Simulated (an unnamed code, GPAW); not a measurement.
# Dielectric function and optical constants of BaCd2N2 (model structure)

Aim: the dielectric function of BaCd2N2 (model structure), and the optical constants that follow from it. The structure is a model built here, which may or may not match a known phase. It was built so: All P replaced by N and Sr replaced by Ba in the P-3m1 structure of SrCd2P2. The cell is first relaxed with the unnamed code.

Calculated with GPAW 26.7.0; DFT, PBE, plane-wave PAW (GPAW data sets), scalar-relativistic, RPA, optical limit.

## 1. The structure

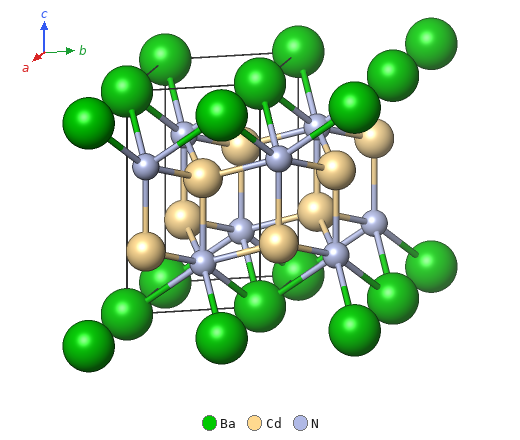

The cell as given, slightly off an axis (barium green, cadmium orange, nitrogen light blue). 2×2×1 cells are drawn. Bonds to atoms that aren't drawn are left out. Some periodic images of atoms are drawn too.

## 2. Relaxation

The structure was built or cut out here, so it is relaxed before any spectrum is computed.

This step: DFT, PBE, plane-wave PAW, default files, scalar-relativistic, relaxation (unnamed code).

File input.yaml:

```yaml
crystal:
  lattice:
    - [4.06680251, 0.0, 0.0]
    - [-2.03340125, 3.52195428, 0.0]
    - [0.0, 0.0, 6.8206018]
  atoms:
    - { symbol: Ba, position: [0.0, 0.0, 0.0] }
    - { symbol: Cd, position: [0.66666667, 0.33333333, 0.36512872] }
    - { symbol: Cd, position: [0.33333333, 0.66666667, 0.63487128] }
    - { symbol: "N", position: [0.33333333, 0.66666667, 0.25432521] }
    - { symbol: "N", position: [0.66666667, 0.33333333, 0.74567479] }
kpoints:
  mp_grid: { grid: [6, 6, 4] }
scf:
  occupations: { method: fermi_dirac, width: 0.05 }
hamiltonian:
  xc: pbe
output:
  forces: true
  stress: true
relax:
  f_tol: 0.02
  max_steps: 50
  cell: {}
```

Launch:

```
dft run input.yaml --threads 1 --pin off --max-ram 4096MiB --backend cpu --events-out ev --progress --plain --runs-dir out
```

Numbers of over 12 decimals in the logs are rounded to 6 here.

The log of the run:

```text
Engine: dft, aarch64-unknown-linux-gnu
Pseudopotentials: kind: paw
Pseudopotential: Ba, paw, valence charge 10, recommended cutoff 420 eV (normal), Ba.paw
Pseudopotential: Cd, paw, valence charge 20, recommended cutoff 420 eV (normal), Cd.paw
Pseudopotential: N, paw, valence charge 5, recommended cutoff 420 eV (normal), N.paw
Functional definition: PBE
  parameter kappa = 0.804
  parameter beta = 0.066725
  exchange = pbe_x(kappa = kappa, mu = beta*pi^2/3)
  correlation = pbe_c(beta = beta)
Crystal: 5 atoms, lattice volume = 97.692 Å³
Basis set: ecut = 420 eV, 1919 PW (Γ), exchange–correlation on 60×60×96 points (8 copies of the dense FFT grid, shifted against one another)
Bands: 36, of which v1, the nominal top of the filled ones, is band 30 counted from 1 (29 counted from 0)
Symmetry: 12 space group operations
Space group: P-3m1 (ITA 164), of the structure as read, at distance tolerance 4.6e-5 Å
k-points: 24 of 144
Non-local potential: Ba, projectors of the file, l = 0: 3, l = 1: 2, l = 2: 2, l = 3: 2
Non-local potential: Cd, projectors of the file, l = 0: 3, l = 1: 2, l = 2: 2, l = 3: 1
Non-local potential: N, projectors of the file, l = 0: 2, l = 1: 2, l = 2: 1
PAW form: soft (Blöchl's): semilocal exchange-correlation on the pseudo side does not see the compensation charge
PAW one-centre angular grid: Ba, 194 points (default); XC on 64 Gauss nodes
PAW one-centre angular grid: Cd, 590 points (default); XC on 64 Gauss nodes
PAW one-centre angular grid: N, 110 points (default); XC on 64 Gauss nodes
Initial density: superposition of atomic densities (neutral atoms: chi_scale 0, normalization atom), corrected by the library's trained network
Initial wavefunctions: pseudopotential atomic-orbital guess
Functional: x = pbe(κ = 0.804, μ = 0.219515), c = pbe(β = 0.066725)
SCF iter   1: F=—  HF=-23225.843168 eV  |F-HF|=—  |Δ(HF+E_count)|=         —  Δρ=1.70e-3  dr2=1.17e-2  ethr=1.77e-3  ⟨swp⟩=7.1  Hψ=3601  notcnv=0
preconditioner: auto → Resta (q_TF=auto, 2.515 Å⁻¹)  ε∞=6.0  [insulator: Δε(μ)=0.616 eV  Ē_g=10.935 eV  σ=0.050 eV  W_gap=0.70  n_scr=22 (ndim 8)  ℏωp=24.3 eV  f_vac=0.021  D(μ)=0.23/eV (n_scr^D=0)  ε∞_Penn≈6.0]
SCF iter   2: F=—  HF=-23225.842069 eV  |F-HF|=—  |Δ(HF+E_count)|=   1.10e-3  Δρ=8.98e-4  dr2=1.48e-3  ethr=1.95e-5  ⟨swp⟩=2.3  Hψ=1760  notcnv=0  defer=9
SCF iter   3: F=—  HF=-23225.842139 eV  |F-HF|=—  |Δ(HF+E_count)|=   6.91e-5  Δρ=5.43e-4  dr2=4.10e-4  ethr=2.47e-6  ⟨swp⟩=2.0  Hψ=1030  notcnv=0  defer=9
SCF iter   4: F=—  HF=-23225.842111 eV  |F-HF|=—  |Δ(HF+E_count)|=   2.79e-5  Δρ=1.91e-4  dr2=8.01e-5  ethr=6.84e-7  ⟨swp⟩=2.0  Hψ=1297  notcnv=0  defer=9
SCF iter   5: F=—  HF=-23225.842158 eV  |F-HF|=—  |Δ(HF+E_count)|=   4.74e-5  Δρ=7.62e-5  dr2=8.51e-6  ethr=1.33e-7  ⟨swp⟩=2.0  Hψ=1312  notcnv=0  defer=9
SCF iter   6: F=—  HF=-23225.842166 eV  |F-HF|=—  |Δ(HF+E_count)|=   7.92e-6  Δρ=3.57e-5  dr2=1.59e-6  ethr=1.42e-8  ⟨swp⟩=2.0  Hψ=1328  notcnv=0  defer=9
SCF iter   7: F=—  HF=-23225.842166 eV  |F-HF|=—  |Δ(HF+E_count)|=   2.10e-7  Δρ=1.05e-5  dr2=1.73e-7  ethr=2.65e-9  ⟨swp⟩=2.0  Hψ=1381  notcnv=0  defer=9
SCF iter   8: F=-23225.842166 eV  HF=-23225.842166 eV  |F-HF|=3.23e-9  |Δ(HF+E_count)|=   5.72e-8  Δρ=2.42e-6  dr2=1.12e-8  ethr=1.67e-10  ⟨swp⟩=4.7  Hψ=3197  notcnv=0
SCF 1 converged in 8 iterations: F = -23225.842166 eV  dr2 = 1.12e-8
  greatest PAW one-centre occupation: 1.000 electrons in one spin orbital (limit 2), on the Cd atom at site 2 (counted from 0), in its partial waves of l = 0
relax step   1: F+E_penalty+E_count = -23225.84216622 eV  Δ(F+E_penalty+E_count) = +0.000e0 eV  max|allowed force component| = 3.111e-1 eV/Å  Δτ_max = 0.0000 Å  P = -4.475 GPa  Ω = 97.692 Å³  (8 SCF iters, dr2 threshold 1.00e-7 eV, accepted)
Crystal: 5 atoms, lattice volume = 88.289 Å³
Basis set: ecut = 420 eV, 1751 PW (Γ), exchange–correlation on 60×60×96 points (8 copies of the dense FFT grid, shifted against one another)
Initial density: handed on by an earlier stage of this run
Initial wavefunctions: those handed on with the density
iter 1 solved again at ethr=4.64e-4 eV; its pass at ethr=3.10e-3 eV (dr2=2.78e-1 eV) is discarded
SCF iter   1: F=—  HF=-23225.961781 eV  |F-HF|=—  |Δ(HF+E_count)|=         —  Δρ=1.36e-2  dr2=2.79e-1  ethr=4.64e-4  ⟨swp⟩=1.7  Hψ=5265  notcnv=0
preconditioner: auto → Resta (q_TF=auto, 2.558 Å⁻¹)  ε∞=6.2  [insulator: Δε(μ)=0.794 eV  Ē_g=11.219 eV  σ=0.050 eV  W_gap=0.51  n_scr=22 (ndim 8)  ℏωp=25.6 eV  f_vac=0.003  D(μ)=0.19/eV (n_scr^D=0)  ε∞_Penn≈6.2]
SCF iter   2: F=—  HF=-23225.908677 eV  |F-HF|=—  |Δ(HF+E_count)|=   5.31e-2  Δρ=5.20e-3  dr2=4.99e-2  ethr=4.64e-4  ⟨swp⟩=2.0  Hψ=1531  notcnv=0
SCF iter   3: F=—  HF=-23225.897373 eV  |F-HF|=—  |Δ(HF+E_count)|=   1.13e-2  Δρ=9.64e-4  dr2=1.32e-3  ethr=8.32e-5  ⟨swp⟩=2.2  Hψ=1518  notcnv=0  defer=33
SCF iter   4: F=—  HF=-23225.897285 eV  |F-HF|=—  |Δ(HF+E_count)|=   8.79e-5  Δρ=3.40e-4  dr2=1.41e-4  ethr=2.20e-6  ⟨swp⟩=2.1  Hψ=1551  notcnv=0  defer=33
SCF iter   5: F=—  HF=-23225.897332 eV  |F-HF|=—  |Δ(HF+E_count)|=   4.69e-5  Δρ=1.37e-4  dr2=2.10e-5  ethr=2.36e-7  ⟨swp⟩=2.0  Hψ=1433  notcnv=0  defer=33
SCF iter   6: F=—  HF=-23225.897344 eV  |F-HF|=—  |Δ(HF+E_count)|=   1.17e-5  Δρ=3.13e-5  dr2=1.17e-6  ethr=3.50e-8  ⟨swp⟩=2.0  Hψ=1515  notcnv=0  defer=33
SCF iter   7: F=-23225.897345 eV  HF=-23225.897345 eV  |F-HF|=3.43e-8  |Δ(HF+E_count)|=   8.17e-7  Δρ=8.95e-6  dr2=5.61e-8  ethr=8.33e-10  ⟨swp⟩=6.0  Hψ=3434  notcnv=0
SCF 2 converged in 7 iterations: F = -23225.897345 eV  dr2 = 5.61e-8
relax step   2: F+E_penalty+E_count = -23225.89734482 eV  Δ(F+E_penalty+E_count) = -5.518e-2 eV  max|allowed force component| = 7.012e-1 eV/Å  Δτ_max = 0.0768 Å  P = +3.937 GPa  Ω = 88.289 Å³  energy of the carried Pulay correction = +1.313e-2 eV  (7 SCF iters, dr2 threshold 5.00e-7 eV, accepted)
Crystal: 5 atoms, lattice volume = 92.588 Å³
Basis set: ecut = 420 eV, 1823 PW (Γ), exchange–correlation on 60×60×96 points (8 copies of the dense FFT grid, shifted against one another)
iter 1 solved again at ethr=8.82e-5 eV; its pass at ethr=3.10e-3 eV (dr2=5.29e-2 eV) is discarded
SCF iter   1: F=—  HF=-23225.986727 eV  |F-HF|=—  |Δ(HF+E_count)|=         —  Δρ=6.04e-3  dr2=5.31e-2  ethr=8.82e-5  ⟨swp⟩=1.9  Hψ=4974  notcnv=0
preconditioner: auto → Resta (q_TF=auto, 2.538 Å⁻¹)  ε∞=6.0  [insulator: Δε(μ)=0.675 eV  Ē_g=11.185 eV  σ=0.050 eV  W_gap=0.67  n_scr=22 (ndim 8)  ℏωp=25.0 eV  f_vac=0.016  D(μ)=0.21/eV (n_scr^D=0)  ε∞_Penn≈6.0]
SCF iter   2: F=—  HF=-23225.976570 eV  |F-HF|=—  |Δ(HF+E_count)|=   1.02e-2  Δρ=2.63e-3  dr2=8.23e-3  ethr=8.82e-5  ⟨swp⟩=2.0  Hψ=1319  notcnv=0
SCF iter   3: F=—  HF=-23225.974961 eV  |F-HF|=—  |Δ(HF+E_count)|=   1.61e-3  Δρ=1.15e-3  dr2=1.95e-3  ethr=1.37e-5  ⟨swp⟩=2.0  Hψ=1508  notcnv=0
SCF iter   4: F=—  HF=-23225.974593 eV  |F-HF|=—  |Δ(HF+E_count)|=   3.68e-4  Δρ=2.51e-4  dr2=7.46e-5  ethr=3.25e-6  ⟨swp⟩=2.0  Hψ=1195  notcnv=0
SCF iter   5: F=—  HF=-23225.974611 eV  |F-HF|=—  |Δ(HF+E_count)|=   1.84e-5  Δρ=1.03e-4  dr2=1.43e-5  ethr=1.24e-7  ⟨swp⟩=2.2  Hψ=1597  notcnv=0
SCF iter   6: F=—  HF=-23225.974619 eV  |F-HF|=—  |Δ(HF+E_count)|=   7.32e-6  Δρ=3.79e-5  dr2=1.35e-6  ethr=2.38e-8  ⟨swp⟩=2.0  Hψ=1465  notcnv=0
SCF iter   7: F=-23225.974620 eV  HF=-23225.974620 eV  |F-HF|=8.54e-8  |Δ(HF+E_count)|=   1.06e-6  Δρ=8.06e-6  dr2=8.15e-8  ethr=8.33e-10  ⟨swp⟩=5.8  Hψ=3380  notcnv=0
SCF 3 converged in 7 iterations: F = -23225.974620 eV  dr2 = 8.15e-8
relax step   3: F+E_penalty+E_count = -23225.97461969 eV  Δ(F+E_penalty+E_count) = -7.727e-2 eV  max|allowed force component| = 8.527e-2 eV/Å  Δτ_max = 0.0569 Å  P = -0.592 GPa  Ω = 92.588 Å³  energy of the carried Pulay correction = +6.965e-3 eV  (7 SCF iters, dr2 threshold 5.00e-7 eV, accepted)
[...]
relax step   4: F+E_penalty+E_count = -23225.98026571 eV  Δ(F+E_penalty+E_count) = -5.646e-3 eV  max|allowed force component| = 4.980e-2 eV/Å  Δτ_max = 0.0106 Å  P = -0.026 GPa  Ω = 91.917 Å³  energy of the carried Pulay correction = +7.908e-3 eV  (6 SCF iters, dr2 threshold 5.00e-7 eV, accepted)
[...]
relax step   5: F+E_penalty+E_count = -23225.98103940 eV  Δ(F+E_penalty+E_count) = -7.737e-4 eV  max|allowed force component| = 2.596e-2 eV/Å  Δτ_max = 0.0094 Å  P = -0.090 GPa  Ω = 91.911 Å³  energy of the carried Pulay correction = +7.917e-3 eV  (5 SCF iters, dr2 threshold 1.55e-7 eV, accepted)
[...]
relax step   6: F+E_penalty+E_count = -23225.98139651 eV  Δ(F+E_penalty+E_count) = -3.571e-4 eV  max|allowed force component| = 2.237e-2 eV/Å  Δτ_max = 0.0057 Å  P = +0.159 GPa  Ω = 91.600 Å³  energy of the carried Pulay correction = +8.356e-3 eV  (6 SCF iters, dr2 threshold 1.47e-7 eV, rejected (line search))
[...]
relax step   7: F+E_penalty+E_count = -23225.98140260 eV  Δ(F+E_penalty+E_count) = -3.632e-4 eV  max|allowed force component| = 1.792e-3 eV/Å  Δτ_max = 0.0027 Å  P = -0.004 GPa  Ω = 91.808 Å³  energy of the carried Pulay correction = +8.062e-3 eV  (8 SCF iters, accepted)
[...]
relax step   8: F+E_penalty+E_count = -23225.97569723 eV  Δ(F+E_penalty+E_count) = +5.705e-3 eV  max|allowed force component| = 2.174e-3 eV/Å  Δτ_max = 0.0000 Å  P = -0.084 GPa  Ω = 91.808 Å³  stress off target by 1.04e-1 GPa  SCF on the basis re-selected at this cell (its energy is not comparable with the rows above)  (6 SCF iters)
[...]
relax step   9: F+E_penalty+E_count = -23225.97587089 eV  Δ(F+E_penalty+E_count) = -1.737e-4 eV  max|allowed force component| = 8.713e-4 eV/Å  Δτ_max = 0.0008 Å  P = -0.002 GPa  Ω = 91.712 Å³  energy of the carried Pulay correction = +1.356e-4 eV  (5 SCF iters, dr2 threshold 2.71e-8 eV, accepted)
iter 1 solved again at ethr=8.22e-7 eV; its pass at ethr=3.10e-3 eV (dr2=4.93e-4 eV) is discarded
SCF iter   1: F=—  HF=-23225.975717 eV  |F-HF|=—  |Δ(HF+E_count)|=         —  Δρ=6.22e-6  dr2=8.36e-9  ethr=8.22e-7  ⟨swp⟩=3.6  Hψ=5804  notcnv=0
eigensolver tolerance schedule: the retry pair's looser diagonalisation over-reported the residual by 59004.60 of it (diagonalisation noise at an unbounded share of the residual, at the tolerance the schedule requests for it); recorded, not acted on — ethr = c·dr2/N_el stays at c = 1.0e-1
preconditioner: auto → Resta (q_TF=auto, 2.542 Å⁻¹)  ε∞=6.1  [insulator: Δε(μ)=0.715 eV  Ē_g=11.146 eV  σ=0.050 eV  W_gap=0.68  n_scr=22 (ndim 8)  ℏωp=25.1 eV  f_vac=0.012  D(μ)=0.22/eV (n_scr^D=0)  ε∞_Penn≈6.1]
SCF iter   2: F=—  HF=-23225.975728 eV  |F-HF|=—  |Δ(HF+E_count)|=   1.16e-5  Δρ=3.02e-6  dr2=2.60e-9  ethr=1.39e-11  ⟨swp⟩=4.2  Hψ=2672  notcnv=0
SCF iter   3: F=—  HF=-23225.975728 eV  |F-HF|=—  |Δ(HF+E_count)|=   5.29e-9  Δρ=9.60e-7  dr2=5.35e-10  ethr=4.33e-12  ⟨swp⟩=2.0  Hψ=1401  notcnv=0
SCF iter   4: F=—  HF=-23225.975728 eV  |F-HF|=—  |Δ(HF+E_count)|=  6.66e-10  Δρ=2.21e-7  dr2=6.84e-11  ethr=1.00e-12  ⟨swp⟩=2.0  Hψ=1474  notcnv=0
SCF iter   5: F=-23225.975728 eV  HF=-23225.975728 eV  |F-HF|=2.55e-11  |Δ(HF+E_count)|=  5.46e-11  Δρ=2.15e-7  dr2=4.47e-11  ethr=1.00e-12  ⟨swp⟩=4.6  Hψ=3188  notcnv=0
SCF 10 converged in 5 iterations: F = -23225.975728 eV  dr2 = 4.47e-11
relax step  10: F+E_penalty+E_count = -23225.97572818 eV  Δ(F+E_penalty+E_count) = +1.427e-4 eV  max|allowed force component| = 8.492e-4 eV/Å  Δτ_max = 0.0000 Å  P = -0.003 GPa  Ω = 91.712 Å³  stress off target by 4.24e-3 GPa  SCF on the basis re-selected at this cell (its energy is not comparable with the rows above)  (5 SCF iters)
basis re-selected at this cell: Δ(F+E_penalty+E_count) = +1.427e-4 eV, ΔP = -0.001 GPa vs the last step (what re-selecting the basis moved, of the pressure what is left beyond the Pulay correction that the steps carried, after the strain that the cell walked since its last selection, with what the two solves' SCF thresholds leave and, on support functions, any second-order correction that the steps lacked; it is no m [...]
SCF converged after 5 iterations
Free energy (F): -23225.975728 eV
Harris-Foulkes:  -23225.975728 eV  (|F-HF|=2.55e-11)
Internal energy: -23225.973665 eV  (E = F + TS)
E sigma→0 (E₀):  -23225.974696 eV
Entropy (-TS):   -0.002063 eV (-0.413 meV/atom)
Fermi energy:    11.455968 eV
--- Per-component energies (eV) ---
  E_band       = -822.987898
  E_kinetic    = 1431.722618
  E_local      = -8202.695844  (includes V_loc(G=0)·N_el)
  E_nonlocal   = 215.668306
  E_hartree    = 3807.818598
  E_xc         = -641.896167
  E_vxc        = -731.956002  (∫ρ·V_xc dr)
  E_paw        = -13644.712834  (= ΣΔE_a)
  E_vpaw       = -1151.364477  (= ΣTr[D̂ρ^β])
  E_aug_tail   = 0.000202  (compensation charges beyond the density's cutoff)
  E_ewald      = -6191.878543
  E_smearing   = -0.002063  (= −TS)
  E_closure    = 0.000000  (closes the sum)
  Σ components = -23225.975728   (vs F -23225.975728, Δ=0.00e0)
--- Forces (eV/Å), atoms counted from 1 ---
  atom   1  Ba     0.00000000    -0.00000000     0.00000000
  atom   2  Cd    -0.00000000    -0.00000000     0.00084919
  atom   3  Cd     0.00000000     0.00000000    -0.00084919
  atom   4  N      0.00000000     0.00000000    -0.00036227
  atom   5  N     -0.00000000    -0.00000000     0.00036227
  max |Σ_I F_I| component: 1.85e-17 eV/Å
--- Stress (GPa, compression-positive) ---
       -0.003027      -0.000000      -0.000000
       -0.000000      -0.003027      -0.000000
       -0.000000      -0.000000      -0.004242
  P = ⅓ Tr σ = -0.0034 GPa (-0.034 kbar)
--- Relaxed structure (8 steps of the walk, 7 accepted, 2 SCFs on fresh bases) ---
  F+E_penalty+E_count = -23225.97572818 eV   max|allowed force component| = 8.492e-4 eV/Å   (the final SCF, on the basis selected at the relaxed cell)
  cell:  # Å, volume = 91.7120 Å³
    - [3.917850, -2.781020112254389e-9, 0]
    - [-1.958925, 3.392958, 0]
    - [0, 0, 6.899215]
  atoms:
    - { symbol: Ba, position: [0, 0, -4.0852694014298653e-19] }
    - { symbol: Cd, position: [0.666667, 0.333333, 0.365608] }
    - { symbol: Cd, position: [0.333333, 0.666667, 0.634392] }
    - { symbol: N, position: [0.333333, 0.666667, 0.260168] }
    - { symbol: N, position: [0.666667, 0.333333, 0.739832] }
```

It took 36 s on 1 thread of Arm Neoverse V2, shared host; peak memory 0.4 GiB.

Step by step:

| step | energy less that of the first step (eV) | largest force component (eV/Å) | pressure (GPa) | volume (Å³) |
| --- | --- | --- | --- | --- |
| 1 | 0.0000 | 0.3111 | -4.48 | 97.69 |
| 2 | -0.0552 | 0.7012 | 3.94 | 88.29 |
| 3 | -0.1325 | 0.0853 | -0.59 | 92.59 |
| 4 | -0.1381 | 0.0498 | -0.03 | 91.92 |
| 5 | -0.1389 | 0.0260 | -0.09 | 91.91 |
| 6 | -0.1392 | 0.0224 | 0.16 | 91.60 |
| 7 | -0.1392 | 0.0018 | 0.00 | 91.81 |
| 8* | -0.1335 | 0.0022 | -0.08 | 91.81 |
| 9 | -0.1337 | 0.0009 | 0.00 | 91.71 |
| 10* | -0.1336 | 0.0008 | 0.00 | 91.71 |

Relaxation steps marked * repeat the geometry before them on a plane-wave basis chosen anew for their cell, so energy and pressure can jump there. Relaxation step 6 was tried and not accepted.

Forces are held to the 12 operations that the run works with; a distortion that breaks them can't arise in this run.

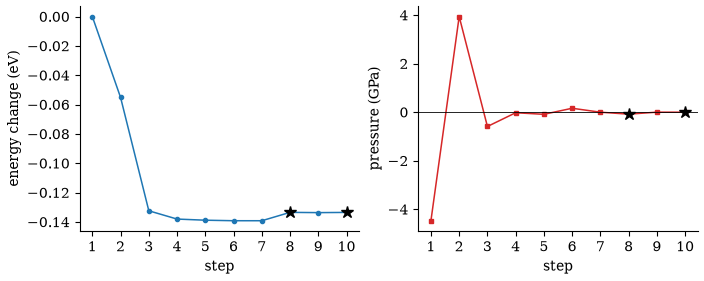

Energy and pressure along the relaxation. Stars mark steps on a basis chosen anew.

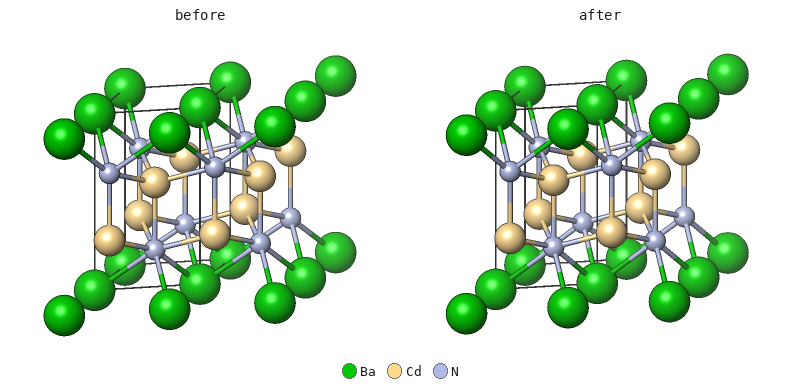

The structure before and after the relaxation, drawn at the same scale. Bonds to atoms that aren't drawn are left out.

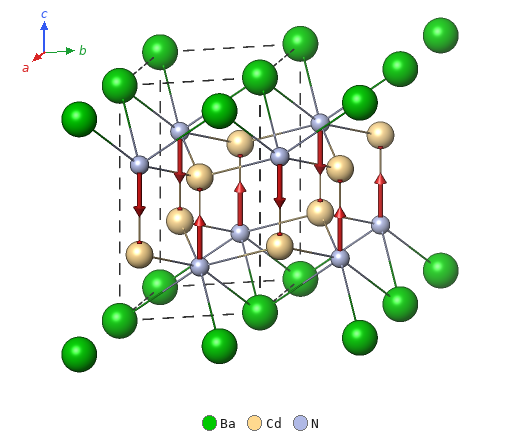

Displacements in the relaxation, exaggerated, measured against the changing cell; the longest in the cell stands for 0.04 Å. Bonds to atoms that aren't drawn are left out. 2×2×1 cells are drawn. Some periodic images of atoms are drawn too.

| conventional cell, symmetrised | before | after | change |
| --- | --- | --- | --- |
| a (Å) | 4.067 | 3.918 | -3.7 % |
| b (Å) | 4.067 | 3.918 | -3.7 % |
| c (Å) | 6.821 | 6.899 | +1.2 % |
| volume (Å³/atom) | 19.54 | 18.34 | -6.1 % |

The atoms that moved most (Å, as changes of fractional coordinates times the final cell):

| atom | dx | dy | dz | length |
| --- | --- | --- | --- | --- |
| N5 | 0.000 | 0.000 | -0.040 | 0.040 |
| N4 | 0.000 | 0.000 | 0.040 | 0.040 |

Final coordinates:

```cif
data_structure
_symmetry_space_group_name_H-M 'P 1'
_symmetry_Int_Tables_number 1
_cell_length_a 3.9179
_cell_length_b 3.9179
_cell_length_c 6.8992
_cell_angle_alpha 90.000
_cell_angle_beta 90.000
_cell_angle_gamma 120.000
_cell_volume 91.71
loop_
_atom_site_label
_atom_site_type_symbol
_atom_site_fract_x
_atom_site_fract_y
_atom_site_fract_z
_atom_site_occupancy
Ba1 Ba 0.00000 0.00000 0.00000 1
Cd2 Cd 0.66667 0.33333 0.36561 1
Cd3 Cd 0.33333 0.66667 0.63439 1
N4 N 0.33333 0.66667 0.26017 1
N5 N 0.66667 0.33333 0.73983 1
```

The relaxation ends with a largest force component of 8.5e-4 eV/Å and a pressure of 0.00 GPa.

(Part 1 of 2 ends here.)

[Machine, clock and banner lines and Python warnings are left out of the logs.]

[Logs are printed without paths, hosts, clocks, repeated set-up lines and the standing remarks that a program may print on its own settings, such as how far it seeks lower states.]

[Hosts, paths, dates, database ids (printed as entryN), source tags and the programs' standing remarks are cut or masked in the printed files.]
